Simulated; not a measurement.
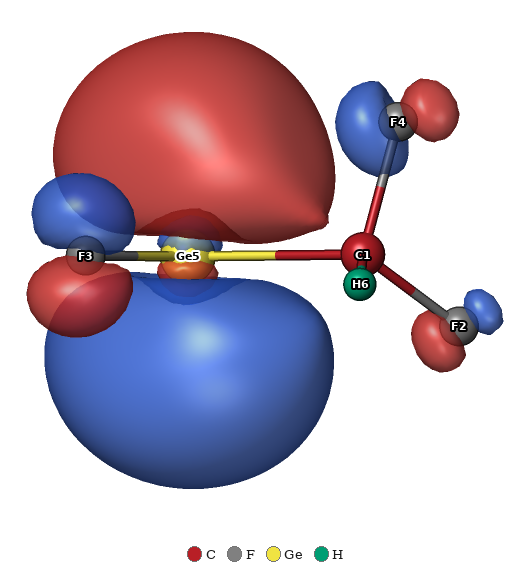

CHF3Ge. The LUMO at ±0.1 Å⁻³ᐟ² (red and blue are the two phases), seen from one side.

Geometry: B3LYP-D3(BJ)/def2-SVP.

These are results of isolated molecule in a Gaussian basis; Kohn-Sham density functional theory, functional PBE0, not measurements.

```json
{"atom": "C", "x (Å)": "-0.0957", "y (Å)": "0.3422", "z (Å)": "-0.1588"}
{"atom": "F", "x (Å)": "-0.0020", "y (Å)": "-0.9127", "z (Å)": "-0.6857"}
{"atom": "F", "x (Å)": "-1.9835", "y (Å)": "1.9996", "z (Å)": "1.0989"}
{"atom": "F", "x (Å)": "0.6749", "y (Å)": "1.1880", "z (Å)": "-0.9312"}
{"atom": "Ge", "x (Å)": "-1.9828", "y (Å)": "1.1188", "z (Å)": "-0.4327"}
{"atom": "H", "x (Å)": "0.3233", "y (Å)": "0.3339", "z (Å)": "0.8639"}
```

Q: Where does this orbital lie, and at what energy?

A: By Hirshfeld shares it lies mainly on Ge5 (about 85 %) and F3 (about 5 %). Its energy is −3.07 eV.

Cost: the run behind this (6 atoms in its input) took 7.5 s (wall time) on one thread of Intel Xeon 6975P-C (Granite Rapids). The host was shared, and the program was a development build.
